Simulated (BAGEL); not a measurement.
**SiH (SMILES [SiH]) at UHF/STO-3G (density fitting with cc-pvqz-jkfit)**

What is the vertical doublet–quartet gap of SiH at UHF/STO-3G (density fitting with cc-pvqz-jkfit)? 

The calculation is run with BAGEL 1.2.2.

9 further runs of the same task are left out: 2 that didn't finish, 7 set aside as unsound or not needed.

**1. The structure to begin with**

SiH has 2 atoms, charge 0, and is taken as a doublet. SMILES: `[SiH]`. Geometry: relaxed at PBE0-D4/def2-TZVP.

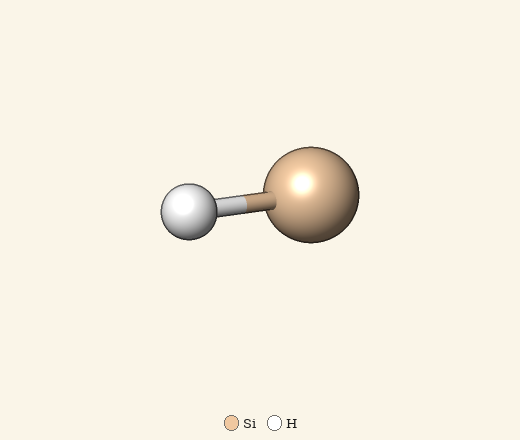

The structure, seen from a chosen angle (silicon light orange, hydrogen white).

**2. The energy at UHF/STO-3G (density fitting with cc-pvqz-jkfit)**

The input, input.json:

```json
{ "bagel" : [

{
  "title" : "molecule",
  "basis" : "sto-3g",
  "df_basis" : "cc-pvqz-jkfit",
  "angstrom" : true,
  "geometry" : [
    { "atom" : "Si", "xyz" : [    0.000000,    0.000000,   -0.007580 ] },
    { "atom" : "H", "xyz" : [    0.000000,    0.000000,    1.524140 ] }
  ]
},
{ "title" : "uhf", "nopen" : 1 },
{ "title" : "print", "file" : "orbitals.molden", "orbitals" : true }

]}
```

Command:

```console
$ BAGEL_NUM_THREADS=1 BAGEL input.json > input.out
```

Standard output:

```text
* using 1 threads per process

  ===============================================================
  ===============================================================

  *** Geometry ***

  { "atom" : "Si", "xyz" : [      0.000000,      0.000000,     -0.014324 ] },
  { "atom" : "H", "xyz" : [      0.000000,      0.000000,      2.880207 ] },

  Number of auxiliary basis functions:      199

  Since a DF basis is specified, we compute 2- and 3-index integrals:
    o Being stored without compression. Storage requirement is 0.000 GB

  Number of basis functions:       10
  Number of electrons      :       15

    * METHOD: MOLECULE                             0.02

  *** Open-shell HF ***

  === Nuclear Repulsion ===
     4.8367070675

      * DIIS with orbital gradients will be used.

  === UHF iteration (sto-3g) ===
      0       -286.05305823          0.01244679           0.00
      1       -286.05674362          0.00183905           0.00
      2       -286.05693841          0.00041219           0.00
      3       -286.05698827          0.00003736           0.00
      4       -286.05700146          0.00001185           0.00
      5       -286.05700748          0.00000811           0.00
      6       -286.05701118          0.00000131           0.00
      7       -286.05701127          0.00000036           0.00
      8       -286.05701128          0.00000008           0.00
      9       -286.05701128          0.00000000           0.00
    * SCF iteration converged.

    * S^2 (UHF) is 0.7530

    * Permanent dipole moment:
           (    0.000000,    -0.000000,     0.067213) a.u.

    * METHOD: UHF                                  0.03

    * METHOD: PRINT                                0.00

  ===============================================================
```

It took 0.2 s on 1 thread of Arm Neoverse V2, shared host.

**3. The quartet, same level**

The input, hf.json:

```json
{ "bagel": [

{
  "title": "molecule",
  "basis": "sto-3g",
  "df_basis": "cc-pvqz-jkfit",
  "angstrom": "true",
  "geometry": [
    { "atom": "Si", "xyz": [       0.000000,       0.000000,      -0.007580 ] },
    { "atom": "H", "xyz": [       0.000000,       0.000000,       1.524140 ] }
  ]
},

{ "title": "uhf", "nopen": 3 },

{ "title": "print", "file": "orbitals.molden", "orbitals": "true" }

]}
```

Command:

```console
$ BAGEL_NUM_THREADS=1 BAGEL hf.json > hf.out
```

Standard output:

```text
* using 1 threads per process

  ===============================================================
  ===============================================================

  *** Geometry ***

  { "atom" : "Si", "xyz" : [      0.000000,      0.000000,     -0.014324 ] },
  { "atom" : "H", "xyz" : [      0.000000,      0.000000,      2.880207 ] },

  Number of auxiliary basis functions:      199

  Since a DF basis is specified, we compute 2- and 3-index integrals:
    o Being stored without compression. Storage requirement is 0.000 GB

  Number of basis functions:       10
  Number of electrons      :       15

    * METHOD: MOLECULE                             0.02

  *** Open-shell HF ***

  === Nuclear Repulsion ===
     4.8367070675

      * DIIS with orbital gradients will be used.

  === UHF iteration (sto-3g) ===
      0       -285.97409804          0.02333678           0.00
      1       -285.99141445          0.01003110           0.00
      2       -285.99483233          0.00644979           0.00
      3       -285.99726317          0.00090824           0.00
      4       -285.99758328          0.00050825           0.00
      5       -285.99774379          0.00022943           0.00
      6       -285.99780226          0.00001793           0.00
      7       -285.99780241          0.00000185           0.00
      8       -285.99780241          0.00000044           0.00
      9       -285.99780241          0.00000003           0.00
     10       -285.99780241          0.00000001           0.00
    * SCF iteration converged.

    * S^2 (UHF) is 3.7503

    * Permanent dipole moment:
           (   -0.000000,     0.000000,     0.448394) a.u.

    * METHOD: UHF                                  0.03

    * METHOD: PRINT                                0.00

  ===============================================================
```

Wall time 0.2 s (1 thread of Arm Neoverse V2, shared host).

**4. Outcome**

At UHF/STO-3G (density fitting with cc-pvqz-jkfit):

| quantity | value |
| --- | --- |
| doublet: total energy | -286.05701 Eh |
| doublet: dipole moment | 0.17 D |
| doublet: ⟨S²⟩ | 0.753 |
| quartet: total energy | -285.99780 Eh |
| quartet: dipole moment | 1.14 D |
| quartet: ⟨S²⟩ | 3.750 |
| vertical energy of the quartet above the doublet | 1.611 eV |

What this shows: At this shape the quartet lies 1.61 eV (37 kcal/mol) above the doublet. In a minimal basis such a difference can be off by several eV, whatever the method.
